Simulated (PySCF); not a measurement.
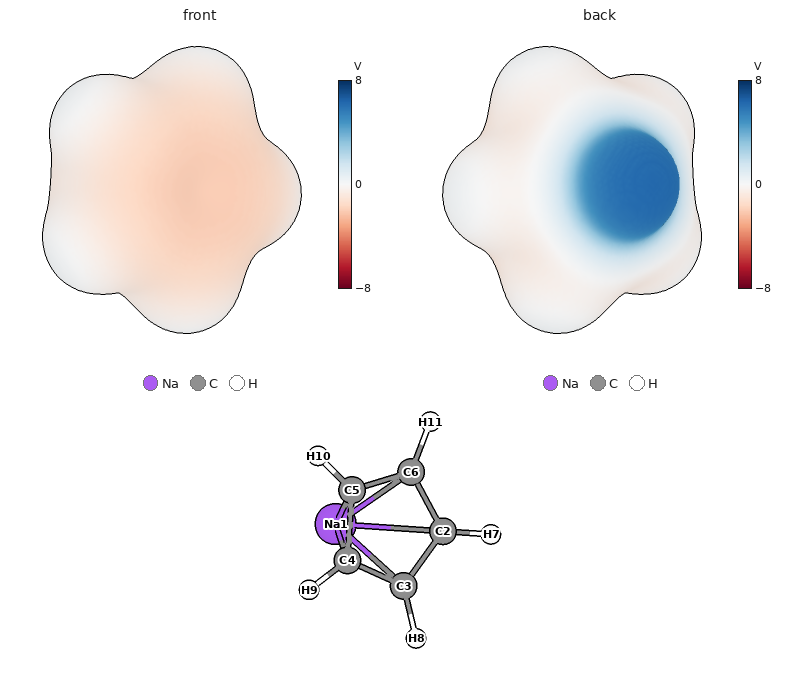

C₅H₅Na (SMILES [cH]12->[Na+]345<-[cH]1[cH]->3[cH-]->4[cH]->52). The molecular electrostatic potential painted on the density surface at 0.002 e/bohr³, seen from the front and from behind; the colour scale runs from red (negative) to blue (positive). The bare structure is drawn below in the same view.

Geometry: PBE0-D3(BJ)/ma-def2-SVP.

Method: DFT single point, gas phase, functional PBE0 (PySCF 2.14.0, density-fitted response routines).

```yaml
atoms:
  - { symbol: Na, position_ang: [-0.0214, 0.0304, -2.0361] }
  - { symbol: C, position_ang: [-0.9105, 0.7877, 0.1912] }
  - { symbol: C, position_ang: [0.4710, 1.1105, 0.1818] }
  - { symbol: C, position_ang: [1.2047, -0.1037, 0.1559] }
  - { symbol: C, position_ang: [0.2765, -1.1765, 0.1494] }
  - { symbol: C, position_ang: [-1.0307, -0.6259, 0.1715] }
  - { symbol: H, position_ang: [-1.7348, 1.5002, 0.2665] }
  - { symbol: H, position_ang: [0.8953, 2.1146, 0.2481] }
  - { symbol: H, position_ang: [2.2920, -0.1971, 0.1986] }
  - { symbol: H, position_ang: [0.5251, -2.2394, 0.1867] }
  - { symbol: H, position_ang: [-1.9636, -1.1909, 0.2288] }
```

> Describe the electrostatic potential map.

The most negative region (about −2.0 V) lies over the C atoms, the most positive (about +6.2 V) over Na1.

> What dipole moment does the calculation give?

Its dipole moment is 6.89 D.

The PySCF run behind this (11 atoms in its input) took 7.9 s on one thread of Arm Neoverse V1, with a peak memory of 0.54 GiB. The host was shared with other jobs.
